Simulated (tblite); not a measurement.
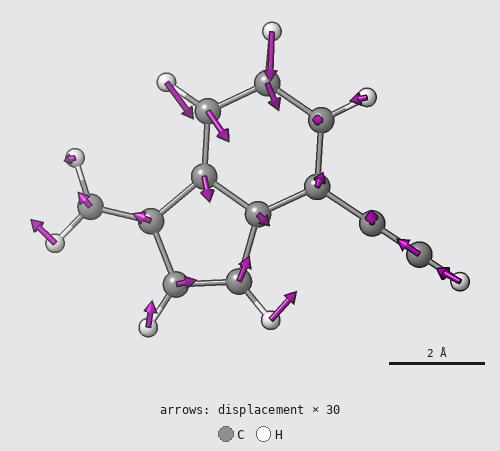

A relaxation of C12H8. The starting structure is drawn; purple arrows show the displacements, 30 times their true length. The two geometries are superimposed by the best rigid fit.

Style: ball-and-stick. Shown at a tilt.

Level of theory: tblite, GFN2-xTB geometry optimisation, gas phase. 

### What did the optimiser do to the structure, and how much energy did it gain?

The largest move after the best rigid fit is that of an H atom, 0.036 Å. By element the largest moves are H 0.036 Å, C 0.029 Å. Among the contacts that change: C–C 1.477 → 1.451 Å, C–C 1.403 → 1.381 Å, C–H 1.098 → 1.080 Å, C–C 1.216 → 1.201 Å. Bond angles that change, for instance: C–C–C 107.6° → 105.5°. Over 20 geometry steps the energy falls by 7.07 kJ/mol.
